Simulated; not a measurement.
System: C$_{24}$H$_{30}$ (C24H30 hole sphere).

The calculation's input:

```
crystal:
  periodic: [false, false, false]
  atoms:
    - {symbol: C, position_ang: [0.000481, -2.901451, 0.046072]}
    - {symbol: C, position_ang: [0.001710, -2.908565, 1.598742]}
    - {symbol: C, position_ang: [-0.001182, -1.444561, -2.071805]}
    - {symbol: C, position_ang: [-1.247291, -0.719140, -2.610581]}
    - {symbol: C, position_ang: [-0.000090, -1.462596, -0.495880]}
    - {symbol: C, position_ang: [-1.242142, -0.717468, 0.057246]}
    - {symbol: C, position_ang: [0.001789, -1.468285, 2.129560]}
    - {symbol: C, position_ang: [-1.242306, -0.718442, 1.624779]}
    - {symbol: C, position_ang: [-1.252779, 0.722319, -2.070750]}
    - {symbol: C, position_ang: [-1.267248, 0.731095, -0.494776]}
    - {symbol: C, position_ang: [-2.512736, 1.450673, 0.048336]}
    - {symbol: C, position_ang: [-1.270021, 0.733404, 2.130709]}
    - {symbol: C, position_ang: [-2.517937, 1.453368, 1.601018]}
    - {symbol: C, position_ang: [1.243912, -0.718702, -2.612323]}
    - {symbol: C, position_ang: [1.242465, -0.717049, 0.055516]}
    - {symbol: C, position_ang: [1.244869, -0.717944, 1.623045]}
    - {symbol: C, position_ang: [1.249654, 0.722749, -2.072490]}
    - {symbol: C, position_ang: [-0.002058, 1.438570, -2.611138]}
    - {symbol: C, position_ang: [1.266321, 0.731517, -0.496542]}
    - {symbol: C, position_ang: [-0.000198, 1.434165, 0.056636]}
    - {symbol: C, position_ang: [1.272688, 0.733926, 2.128944]}
    - {symbol: C, position_ang: [0.000840, 1.435550, 1.624114]}
    - {symbol: C, position_ang: [2.512389, 1.451402, 0.044842]}
    - {symbol: C, position_ang: [2.519500, 1.454519, 1.597516]}
    - {symbol: H, position_ang: [-0.888150, -3.434254, -0.355211]}
    - {symbol: H, position_ang: [0.888557, -3.434115, -0.356618]}
    - {symbol: H, position_ang: [-0.886190, -3.446186, 1.992369]}
    - {symbol: H, position_ang: [0.890496, -3.445769, 1.990938]}
    - {symbol: H, position_ang: [-0.001259, -2.494173, -2.435502]}
    - {symbol: H, position_ang: [-2.176119, -1.255624, -2.331896]}
    - {symbol: H, position_ang: [-1.221829, -0.703920, -3.721445]}
    - {symbol: H, position_ang: [-2.153606, -1.243786, -0.291231]}
    - {symbol: H, position_ang: [0.002549, -1.474813, 3.241475]}
    - {symbol: H, position_ang: [-2.150280, -1.243202, 1.992880]}
    - {symbol: H, position_ang: [-2.162105, 1.246999, -2.433778]}
    - {symbol: H, position_ang: [-3.418848, 0.948498, -0.353319]}
    - {symbol: H, position_ang: [-2.529503, 2.486642, -0.352991]}
    - {symbol: H, position_ang: [-1.274723, 0.736493, 3.242637]}
    - {symbol: H, position_ang: [-3.427063, 0.952066, 1.994117]}
    - {symbol: H, position_ang: [-2.539353, 2.491180, 1.994498]}
    - {symbol: H, position_ang: [1.216870, -0.703500, -3.723150]}
    - {symbol: H, position_ang: [2.173312, -1.254868, -2.334948]}
    - {symbol: H, position_ang: [2.153636, -1.243033, -0.294219]}
    - {symbol: H, position_ang: [2.153574, -1.242327, 1.989876]}
    - {symbol: H, position_ang: [2.158297, 1.247742, -2.436774]}
    - {symbol: H, position_ang: [-0.002815, 1.408728, -3.721997]}
    - {symbol: H, position_ang: [-0.002056, 2.511270, -2.332660]}
    - {symbol: H, position_ang: [-0.000625, 2.486537, -0.292287]}
    - {symbol: H, position_ang: [1.278962, 0.736988, 3.240865]}
    - {symbol: H, position_ang: [0.000894, 2.484406, 1.991823]}
    - {symbol: H, position_ang: [3.418046, 0.949188, -0.357796]}
    - {symbol: H, position_ang: [2.528558, 2.487265, -0.356779]}
    - {symbol: H, position_ang: [3.429459, 0.954001, 1.989674]}
    - {symbol: H, position_ang: [2.540646, 2.492471, 1.990646]}
basis:
  gaussian: {orbitals: def2-TZVP, fitting: {mean_field: def2-universal-jkfit}, initial_orbitals: start.molden}
hamiltonian: {xc: pbe0, dispersion: d4}
scf: {omitted_lower_state_checks: [starts]}
output: {orbitals: {seedname: orbitals}}
```

Command:

```sh
dft run in.yaml --threads 2 --pin off --events-out ev --progress --plain --max-ram 20480MiB --backend cuda --devices 0, --max-vram 18GiB
```

Geometry: PBE-D4/def2-SVP.

Level of theory: RKS PBE0-D4/def2-TZVP.

Question: What can the converged electron density and electron localisation function tell about the bonding?

Answer: C–C (1.53 Å): ρ is about 1.6 e/Å³ halfway; the ELF peaks at about 0.95 between the atoms: localised, covalent bonding.
C–H (1.11 Å): ρ is about 1.9 e/Å³ halfway; the ELF climbs to about 1 towards the hydrogen, as it does in any bond to H (an ordinary covalent bond to hydrogen).
C–C (1.58 Å): the density is about 1.5 e/Å³ at the midpoint; the ELF peaks at about 0.95 between the atoms; localised, covalent bonding.

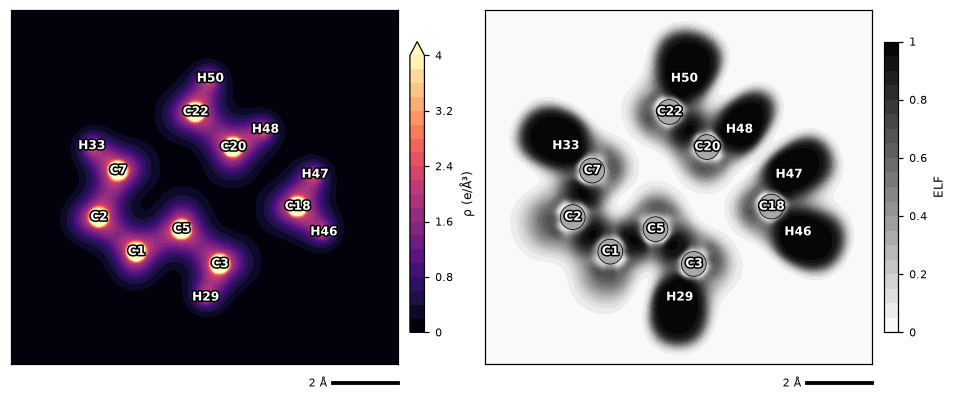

Computed electron density and electron localisation function on the plane of atoms C20, C22 and H50, in this order. Grey discs cover the atomic cores in the ELF map. 

Cost: the PBE0-D4/def2-TZVP single point behind this (54 atoms in its input) took 7.5 s of wall time on one NVIDIA H100 GPU, with 2 threads of AMD EPYC 7R13. The host and GPU were shared, so the time is rough. The program was a development build.
